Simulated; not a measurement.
# The atoms of amorphous SnO₂

Amorphous SnO₂ at 6.17 g/cm³. 108 atoms were melted at 5000 K with the pair potential of Pedone and co-workers (2006) and cooled to 300 K at 50 K/ps. After that the atoms were relaxed with PBE in the fixed cell. At this density PBE finds a pressure of 1.7 GPa: the cell would rather grow. The frame is the periodic cell; solids at its faces reach over the edge.

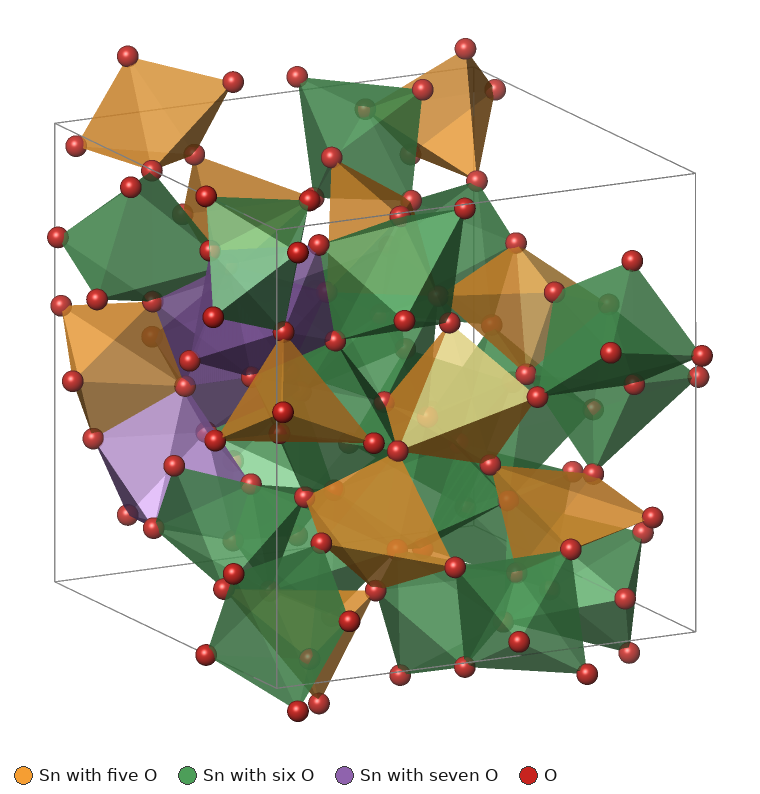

Each solid has a Sn atom inside and that atom's O neighbours at its corners; the colour tells how many there are. 21 of the 36 Sn atoms have six neighbours, 11 five and 4 seven. Of the 156 pairs of neighbouring polyhedra, 109 share a corner, 43 an edge and 4 a face.

Unless a measurement is named, the values are calculated.

Cost of the run (relaxation of atoms, PBE, SnO2, 108 atoms, k-mesh 1×1×1, cutoff 420 eV): 2 min of wall time on 4 threads of Intel Xeon Platinum 8559C (Emerald Rapids), shared host.
